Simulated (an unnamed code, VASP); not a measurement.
# Nb6N5 (NbN(111), Nb ends) in two plane-wave programs

Wanted: the spread between two codes on one cell, functional and k mesh.

Main program and level: unnamed code; plane waves, with VASP 6.6.1 beside it; single point at PBEsol.

## Step 1: Set-up

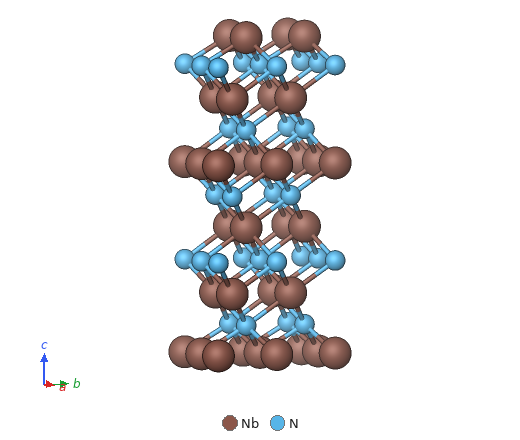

Start, viewed from the side, with the c axis up; niobium brown, nitrogen blue. 2×2×1 cells are drawn. Bonds to atoms that aren't drawn are left out. Some periodic images of atoms are drawn too.

The cell holds 11 atoms: 6 Nb and 5 N. Cell: a = 3.104 Å, b = 3.104 Å, c = 28.673 Å, α = 90.0°, β = 90.0°, γ = 120.0°. It derives from NbN. Vacuum lies along c.

Structure file:

```cif
data_structure
_symmetry_space_group_name_H-M 'P 1'
_symmetry_Int_Tables_number 1
_cell_length_a 3.1042
_cell_length_b 3.1042
_cell_length_c 28.6728
_cell_angle_alpha 90.000
_cell_angle_beta 90.000
_cell_angle_gamma 120.000
_cell_volume 239.28
loop_
_atom_site_label
_atom_site_type_symbol
_atom_site_fract_x
_atom_site_fract_y
_atom_site_fract_z
_atom_site_occupancy
Nb1 Nb 0.00000 0.00000 0.28306 1
Nb2 Nb 0.66667 0.33333 0.36622 1
Nb3 Nb 0.33333 0.66667 0.45590 1
Nb4 Nb 0.00000 0.00000 0.54410 1
Nb5 Nb 0.66667 0.33333 0.63378 1
Nb6 Nb 0.33333 0.66667 0.71694 1
N7 N 0.33333 0.66667 0.32145 1
N8 N 0.00000 0.00000 0.41021 1
N9 N 0.66667 0.33333 0.50000 1
N10 N 0.33333 0.66667 0.58979 1
N11 N 0.00000 0.00000 0.67855 1
```

## Step 2: VASP: single point, PBEsol

With cell and atoms fixed, the geometry can't cause a difference; cores, projectors, grids and the points listed under the comparison can.

Lines of VASP's logs that name or quote its potential files are left out.

File INCAR:

```
SYSTEM = Nb6N5
PREC = Normal
ENCUT = 400
EDIFF = 1E-06
NELM = 120
ISMEAR = 1
SIGMA = 0.1
LREAL = .FALSE.
ALGO = Fast
GGA = PS
NBANDS = 63
LASPH = .TRUE.
LORBIT = 11
LWAVE = .FALSE.
LCHARG = .FALSE.
KPAR = 2
IDIPOL = 3
LDIPOL = .TRUE.
DIPOL = 0.5 0.5 0.5
LVHAR = .TRUE.
LVACPOTAV = .TRUE.
NEDOS = 1500
```

File POSCAR:

```
Nb6N5
1.0
    3.1041987690      0.0000000000      0.0000000000
   -1.5520993850      2.6883149930      0.0000000000
    0.0000000000      0.0000000000     28.6728384090
Nb N
6 5
Direct
    0.0000000000      0.0000000000      0.2830578081
    0.6666666670      0.3333333330      0.3662151673
    0.3333333330      0.6666666670      0.4558961745
    0.0000000000      0.0000000000      0.5441038255
    0.6666666670      0.3333333330      0.6337848327
    0.3333333330      0.6666666670      0.7169421919
    0.3333333330      0.6666666670      0.3214501281
    0.0000000000      0.0000000000      0.4102105407
    0.6666666670      0.3333333330      0.5000000000
    0.3333333330      0.6666666670      0.5897894593
    0.0000000000      0.0000000000      0.6785498719
```

File KPOINTS:

```
Automatic mesh
0
Gamma
12 12 1
0 0 0
```

PAW data sets: Nb_sv and N (PBE family, release 64).

The run is started by

```sh
$ mpirun -np 2 vasp_std
```

Numbers of over 12 decimals in the logs are rounded to 6 here.

The log of the run:

```text
[banner, memory and clock lines left out]
running    2 mpi-ranks, on    1 nodes
 distrk:  each k-point on    1 cores,    2 groups
 distr:  one band on    1 cores,    1 groups

 POSCAR found type information on POSCAR NbN
 POSCAR found :  2 types and      11 ions
|                                                                             |
|               ----> ADVICE to this user running VASP <----                  |
|                                                                             |
|     You enforced a specific xc type in the INCAR file but a different       |
|     [... a line on the potential file left out ...]
|     I HOPE YOU KNOW WHAT YOU ARE DOING!                                     |
|                                                                             |

 LDA part: xc-table for (Slater+PW92), standard interpolation
 POSCAR, INCAR and KPOINTS ok, starting setup
 FFT: planning ... GRIDC
 FFT: planning ... GRID_SOFT
 FFT: planning ... GRID
 WAVECAR not read
 entering main loop
       N       E                     dE             d eps       ncg     rms          rms(c)
DAV:   1     0.108970702249E+04    0.10897E+04   -0.51966E+04  2818   0.132E+03
DAV:   2    -0.282149944976E+02   -0.11179E+04   -0.10947E+04  3039   0.547E+02
DAV:   3    -0.124774950094E+03   -0.96560E+02   -0.95050E+02  3484   0.126E+02
DAV:   4    -0.134403813155E+03   -0.96289E+01   -0.95560E+01  4580   0.371E+01
DAV:   5    -0.134990273172E+03   -0.58646E+00   -0.58389E+00  3604   0.657E+00    0.295E+01
RMM:   6    -0.119359076832E+03    0.15631E+02   -0.91333E+01  3290   0.303E+01    0.111E+01
RMM:   7    -0.140479336003E+03   -0.21120E+02   -0.32228E+01  3875   0.158E+01    0.175E+01
RMM:   8    -0.118191986620E+03    0.22287E+02   -0.78524E+00  3695   0.993E+00    0.623E+00
RMM:   9    -0.117944023708E+03    0.24796E+00   -0.26911E+00  3752   0.576E+00    0.272E+00
RMM:  10    -0.117806847082E+03    0.13718E+00   -0.88973E-01  3889   0.341E+00    0.128E+00
RMM:  11    -0.117813995822E+03   -0.71487E-02   -0.58589E-01  4172   0.209E+00    0.801E-01
RMM:  12    -0.117833505870E+03   -0.19510E-01   -0.24546E-01  4193   0.141E+00    0.465E-01
RMM:  13    -0.117848218121E+03   -0.14712E-01   -0.16133E-01  4186   0.106E+00    0.203E-01
RMM:  14    -0.117856384112E+03   -0.81660E-02   -0.88985E-02  4397   0.777E-01    0.107E-01
RMM:  15    -0.117862657710E+03   -0.62736E-02   -0.63824E-02  4510   0.568E-01    0.535E-02
RMM:  16    -0.117866505590E+03   -0.38479E-02   -0.37932E-02  4532   0.438E-01    0.368E-02
RMM:  17    -0.117869416693E+03   -0.29111E-02   -0.29055E-02  4550   0.338E-01    0.592E-02
RMM:  18    -0.117871230832E+03   -0.18141E-02   -0.18438E-02  4609   0.279E-01    0.419E-02
RMM:  19    -0.117872607698E+03   -0.13769E-02   -0.13999E-02  4592   0.223E-01    0.355E-02
RMM:  20    -0.117873538209E+03   -0.93051E-03   -0.93160E-03  4553   0.181E-01    0.332E-02
RMM:  21    -0.117874214191E+03   -0.67598E-03   -0.69220E-03  4493   0.154E-01    0.723E-03
RMM:  22    -0.117874731146E+03   -0.51695E-03   -0.50283E-03  4316   0.122E-01    0.297E-02
WARNING in EDDRMM: call to ZHEGV failed, returncode =   6  3     38
RMM:  23    -0.117875097466E+03   -0.36632E-03   -0.37318E-03  4265   0.101E-01    0.267E-02
WARNING in EDDRMM: call to ZHEGV failed, returncode =   8  4     26
RMM:  24    -0.117875368832E+03   -0.27137E-03   -0.27568E-03  4150   0.842E-02    0.320E-02
RMM:  25    -0.117875574911E+03   -0.20608E-03   -0.21027E-03  4055   0.701E-02    0.385E-02
WARNING in EDDRMM: call to ZHEGV failed, returncode =   6  3     43
RMM:  26    -0.117875724633E+03   -0.14972E-03   -0.15071E-03  4273   0.613E-02    0.255E-02
RMM:  27    -0.117875843810E+03   -0.11918E-03   -0.11825E-03  4186   0.509E-02    0.196E-02
WARNING in EDDRMM: call to ZHEGV failed, returncode =   6  3     29
RMM:  28    -0.117875928294E+03   -0.84484E-04   -0.85362E-04  3965   0.421E-02    0.167E-02
RMM:  29    -0.117875997461E+03   -0.69167E-04   -0.70060E-04  3639   0.345E-02    0.183E-02
WARNING in EDDRMM: call to ZHEGV failed, returncode =   6  3     44
RMM:  30    -0.117876046457E+03   -0.48995E-04   -0.49882E-04  3442   0.290E-02    0.205E-02
RMM:  31    -0.117876086316E+03   -0.39860E-04   -0.40563E-04  3321   0.247E-02    0.210E-02
RMM:  32    -0.117876114763E+03   -0.28447E-04   -0.29086E-04  3147   0.211E-02    0.216E-02
RMM:  33    -0.117876138952E+03   -0.24189E-04   -0.24387E-04  3060   0.182E-02    0.215E-02
WARNING in EDDRMM: call to ZHEGV failed, returncode =   6  3     31
RMM:  34    -0.117876154623E+03   -0.15671E-04   -0.17287E-04  3235   0.186E-02    0.132E-02
RMM:  35    -0.117876168810E+03   -0.14187E-04   -0.14613E-04  2820   0.151E-02    0.117E-02
RMM:  36    -0.117876179510E+03   -0.10699E-04   -0.10817E-04  2643   0.123E-02    0.128E-02
WARNING in EDDRMM: call to ZHEGV failed, returncode =   6  3     46
RMM:  37    -0.117876188211E+03   -0.87011E-05   -0.87309E-05  2417   0.103E-02    0.145E-02
RMM:  38    -0.117876194323E+03   -0.61121E-05   -0.61668E-05  2334   0.873E-03    0.154E-02
RMM:  39    -0.117876199646E+03   -0.53229E-05   -0.54306E-05  2187   0.778E-03    0.155E-02
RMM:  40    -0.117876203546E+03   -0.39003E-05   -0.39888E-05  2043   0.663E-03    0.156E-02
RMM:  41    -0.117876206810E+03   -0.32639E-05   -0.32797E-05  2058   0.606E-03    0.164E-02
RMM:  42    -0.117876209540E+03   -0.27302E-05   -0.27498E-05  1914   0.519E-03    0.170E-02
RMM:  43    -0.117876211529E+03   -0.19892E-05   -0.20471E-05  2110   0.492E-03    0.179E-02
RMM:  44    -0.117876212957E+03   -0.14278E-05   -0.14143E-05  2002   0.439E-03    0.186E-02
RMM:  45    -0.117876214085E+03   -0.11275E-05   -0.12138E-05  1736   0.379E-03    0.188E-02
RMM:  46    -0.117876214940E+03   -0.85510E-06   -0.88767E-06  1674   0.348E-03
|                                                                             |
|           W    W    AA    RRRRR   N    N  II  N    N   GGGG   !!!           |
|           W    W   A  A   R    R  NN   N  II  NN   N  G    G  !!!           |
|           W    W  A    A  R    R  N N  N  II  N N  N  G       !!!           |
|           W WW W  AAAAAA  RRRRR   N  N N  II  N  N N  G  GGG   !            |
|           WW  WW  A    A  R   R   N   NN  II  N   NN  G    G                |
|           W    W  A    A  R    R  N    N  II  N    N   GGGG   !!!           |
|                                                                             |
|     Did not find any points to average over, which means that no vacuum     |
|     field-free region was found. Please increase the size of  your cell     |
|     in the dimension of the dipole correction to obtain accurate            |
|     workfunction values.                                                    |
|                                                                             |

   1 F= -.11787621E+03 E0= -.11787564E+03  d E =-.172774E-02
|                                                                             |
|           W    W    AA    RRRRR   N    N  II  N    N   GGGG   !!!           |
|           W    W   A  A   R    R  NN   N  II  NN   N  G    G  !!!           |
|           W    W  A    A  R    R  N N  N  II  N N  N  G       !!!           |
|           W WW W  AAAAAA  RRRRR   N  N N  II  N  N N  G  GGG   !            |
|           WW  WW  A    A  R   R   N   NN  II  N   NN  G    G                |
|           W    W  A    A  R    R  N    N  II  N    N   GGGG   !!!           |
|                                                                             |
|     Did not find any points to average over, which means that no vacuum     |
|     field-free region was found. Please increase the size of  your cell     |
|     in the dimension of the dipole correction to obtain accurate            |
|     workfunction values.                                                    |
|                                                                             |
```

From OUTCAR (step 2):

```text
ion  position               nearest neighbor table
   1  0.000  0.000  0.283-   7 2.10   7 2.10   7 2.10   2 2.98   2 2.98   2 2.98
   2  0.667  0.333  0.366-   8 2.19   8 2.19   8 2.19   7 2.20   7 2.20   7 2.20   1 2.98   1 2.98
                             1 2.98
   3  0.333  0.667  0.456-   9 2.19   9 2.19   9 2.19   8 2.22   8 2.22   8 2.22
   4  0.000  0.000  0.544-   9 2.19   9 2.19   9 2.19  10 2.22  10 2.22  10 2.22
   5  0.667  0.333  0.634-  10 2.19  10 2.19  10 2.19  11 2.20  11 2.20  11 2.20   6 2.98   6 2.98
                             6 2.98
   6  0.333  0.667  0.717-  11 2.10  11 2.10  11 2.10   5 2.98   5 2.98   5 2.98
   7  0.333  0.667  0.321-   1 2.10   1 2.10   1 2.10   2 2.20   2 2.20   2 2.20
   8  0.000  0.000  0.410-   2 2.19   2 2.19   2 2.19   3 2.22   3 2.22   3 2.22
   9  0.667  0.333  0.500-   3 2.19   4 2.19   3 2.19   4 2.19   4 2.19   3 2.19
  10  0.333  0.667  0.590-   5 2.19   5 2.19   5 2.19   4 2.22   4 2.22   4 2.22
  11  0.000  0.000  0.679-   6 2.10   6 2.10   6 2.10   5 2.20   5 2.20   5 2.20

  LATTYP: Found a hexagonal cell.
 ALAT       =     3.1041987690
 C/A-ratio  =     9.2367920171

 Subroutine GETGRP returns: Found 12 space group operations
 (whereof  6 operations were pure point group operations)

The static configuration has the point symmetry C_3v.
 The point group associated with its full space group is D_3d.

 Found     19 irreducible k-points:

   k-points           NKPTS =     19   k-points in BZ     NKDIM =     19   number of bands    NBANDS=     63

   dimension x,y,z NGX =    16 NGY =   16 NGZ =  140
   dimension x,y,z NGXF=    32 NGYF=   32 NGZF=  280

   ENCUT  =  400.0 eV  29.40 Ry    5.42 a.u.   5.06  5.06 46.76*2*pi/ulx,y,z

   NELECT =     103.0000    total number of electrons

 k-points in reciprocal lattice and weights: Automatic mesh
   0.00000000  0.00000000  0.00000000       0.007
   0.08333333  0.00000000  0.00000000       0.042
   0.16666667  0.00000000  0.00000000       0.042
   0.25000000  0.00000000  0.00000000       0.042
   0.33333333 -0.00000000  0.00000000       0.042
   0.41666667  0.00000000  0.00000000       0.042
   0.50000000  0.00000000  0.00000000       0.021
   0.08333333  0.08333333  0.00000000       0.042
   0.16666667  0.08333333  0.00000000       0.083
[...]
0.33333333  0.25000000  0.00000000       0.083
   0.33333333  0.33333333  0.00000000       0.014

 dipolmoment           0.000000      0.000000      0.000007 electrons x Angstroem

 average (electrostatic) potential at core
       1 -84.2759       2 -85.0600       3 -84.9484       4 -84.9484       5 -85.0600
       6 -84.2758       7 -65.9847       8 -65.5379       9 -65.5441      10 -65.5378
      11 -65.9846

 E-fermi :   4.7191

 k-point     1 :       0.0000    0.0000    0.0000
  band No.  band energies     occupation
    ...
     51       3.8017      2.00000
     52       3.8153      2.00000
     53       4.1006      2.00000
     54       4.1006      2.00000
     55       4.2970      2.00000
     56       4.7891      0.08034
     57       4.7922      0.05975
     58       5.0743     -0.00001
     59       5.2115     -0.00000
     60       5.2403     -0.00000
    ...

 k-point     2 :       0.0833    0.0000    0.0000
  band No.  band energies     occupation
    ...
     51       3.8397      2.00000
     52       3.9933      2.00000
     53       4.1418      2.00000
     54       4.2320      2.00000
     55       4.3199      2.00000
     56       4.8774     -0.04769
     57       4.9159     -0.01770
     58       5.1946     -0.00000
     59       5.3353     -0.00000
     60       5.4781     -0.00000
    ...

 k-point     3 :       0.1667    0.0000    0.0000
  band No.  band energies     occupation
    ...
     51       3.9130      2.00000
     52       4.1410      2.00000
     53       4.4604      2.00156
     54       4.5514      2.03914
     55       4.6299      2.01992
     56       5.0243     -0.00014
     57       5.0997     -0.00000
     58       5.3433     -0.00000
     59       5.6424     -0.00000
     60       5.7066     -0.00000
    ...

  Total       -5.9581661     -5.9581661     -3.3464158      0.0000000      0.0000000      0.0000000
  in kB      -39.8954000    -39.8954000    -22.4073308      0.0000000      0.0000000      0.0000000
  external PRESSURE =     -34.0660436 kB  Pullay stress =       0.0000000 kB

  energy-cutoff  :      400.00
  volume of cell :      239.28
      direct lattice vectors                 reciprocal lattice vectors
     3.104198769  0.000000000  0.000000000     0.322144319  0.185990110  0.000000000
    -1.552099385  2.688314993  0.000000000     0.000000000  0.371980219  0.000000000
     0.000000000  0.000000000 28.672838409     0.000000000  0.000000000  0.034876212

 POSITION                                       TOTAL-FORCE (eV/Angst)
 -----------------------------------------------------------------------------------
      0.00000      0.00000      8.11607        -0.000000      0.000000      0.015290
      1.55210      0.89610     10.50043        -0.000000     -0.000000      0.009916
     -0.00000      1.79221     13.07184         0.000000      0.000000     -0.039266
      0.00000      0.00000     15.60100        -0.000000      0.000000      0.039266
      1.55210      0.89610     18.17241         0.000000      0.000000     -0.009916
     -0.00000      1.79221     20.55677        -0.000000      0.000000     -0.015290
     -0.00000      1.79221      9.21689        -0.000000      0.000000      0.023699
      0.00000      0.00000     11.76190        -0.000000     -0.000000     -0.030198
      1.55210      0.89610     14.33642        -0.000000      0.000000     -0.000000
     -0.00000      1.79221     16.91094         0.000000      0.000000      0.030198
      0.00000      0.00000     19.45595         0.000000     -0.000000     -0.023699
 -----------------------------------------------------------------------------------
    total drift:                               -0.000001     -0.000001      0.000995

  FREE ENERGIE OF THE ION-ELECTRON SYSTEM (eV)
  ---------------------------------------------------
  free  energy   TOTEN  =      -117.8762149398 eV

  energy  without entropy=     -117.8744871997  energy(sigma->0) =     -117.87563903

 total charge
# of ion       s       p       d       tot
------------------------------------------
    1        2.166   6.037   2.470  10.674
    2        2.149   6.058   2.475  10.682
    3        2.147   6.051   2.462  10.660
    4        2.147   6.051   2.462  10.660
    5        2.149   6.058   2.475  10.682
    6        2.166   6.037   2.470  10.674
    7        1.260   2.443   0.000   3.702
    8        1.244   2.450   0.000   3.694
    9        1.245   2.454   0.000   3.699
   10        1.244   2.450   0.000   3.694
   11        1.260   2.443   0.000   3.702
--------------------------------------------------
tot         19.176  48.531  14.815  82.523

[... 3 further parts left out ...]
```

(Continued in part 2 of 2.)

[Lines on the potential files, build, host, timing and source positions are cut from VASP's logs without a mark.]

[Logs are printed without paths, hosts, clocks, repeated set-up lines and the standing remarks that a program may print on its own settings, such as how far it seeks lower states.]

[Hosts, paths, dates, database ids (printed as entryN), source tags and the programs' standing remarks are cut or masked in the printed files.]
